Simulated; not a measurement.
# Gate voltage at the highest density: 1T-ZrSSe monolayer

A layer charged from two gates alike needs a voltage that grows with the carrier density; the slope is e over the total capacitance.

How it was computed: unnamed code, plane waves with PAW datasets (the program's set soft_2), PBE-D3(BJ); isolated slab, charged sheets 5 Å from the outer atoms behind model barriers, atoms held, Fermi-Dirac smearing of 0.02585 eV. The voltage is that of the gates (their mean) against the layer's Fermi level, from the uncharged case, which has a gap of 0.62 eV.

```
  run  added electrons (10¹³ per cm²)  gate voltage (V)
run 1                            1.00              0.67
run 2                            3.00              1.43
run 3                            6.00              2.54
run 4                           10.00                 ?
```

**Question.** What value belongs in the row marked “?”, and how far can the other rows tell?

A least-squares line through the 3 rows shown has slope 0.3737 and intercept 0.3010; no row lies more than 0.01 V off it. The capacitance is 1.602/0.3737 = 4.29 µF/cm², against 3.54 µF/cm² for plates 5 Å apart in vacuum on both sides; it is the larger, as where the added charge has its centre outside the outer atoms (not examined here). The intercept is mostly the shift of the Fermi level from inside the gap to the band edge. At 10.00 it gives 0.3737 × 10.00 + 0.3010 = 4.04 V, beyond the rows fitted. Rounding and scatter of the rows alone allow about ±0.021 V there.

The run itself gives 4.00 V: a miss of −0.04 V, or 1.0 % of the value. The capacitance rises a little towards the highest density.

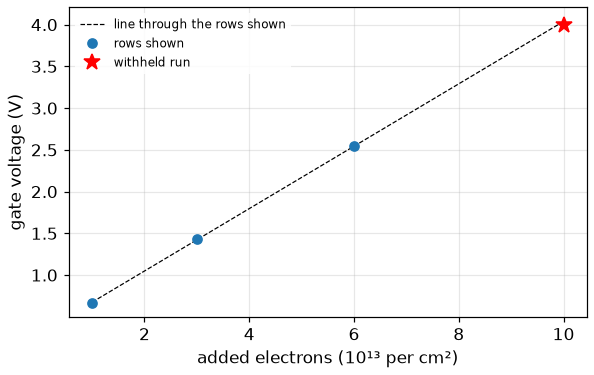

The fit and the withheld run.

**Limits.** The gates are model sheets, not atoms, and low densities sample few k-points.

Measured cost of this study's runs, whether or not they are used above (PBE-D3(BJ), ZrSeS, 3 atoms, cutoff 420 eV), all on 4 threads of Arm Neoverse V1, shared host:

| run | charge | k-mesh | wall time |
| --- | --- | --- | --- |
| cell relaxation | 0 | 12×12×1 | 33 s |
| SCF, bands and DOS | 0 | 48×48×1 | 88 s |
| SCF and bands | -0.01186 | 48×48×1 | 98 s |
| SCF and bands | -0.03558 | 48×48×1 | 98 s |
| SCF and bands | -0.07116 | 48×48×1 | 99 s |
| SCF and bands | -0.1186 | 48×48×1 | 99 s |
| SCF and bands | +0.01186 | 48×48×1 | 1.7 min |
| SCF and bands | +0.03558 | 48×48×1 | 98 s |
| SCF, bands and DOS | +0.07116 | 48×48×1 | 1.7 min |
| SCF, bands and DOS | +0.1186 | 48×48×1 | 1.8 min |

[Logs are printed without paths, hosts, clocks, repeated set-up lines and the standing remarks that a program may print on its own settings, such as how far it seeks lower states.]
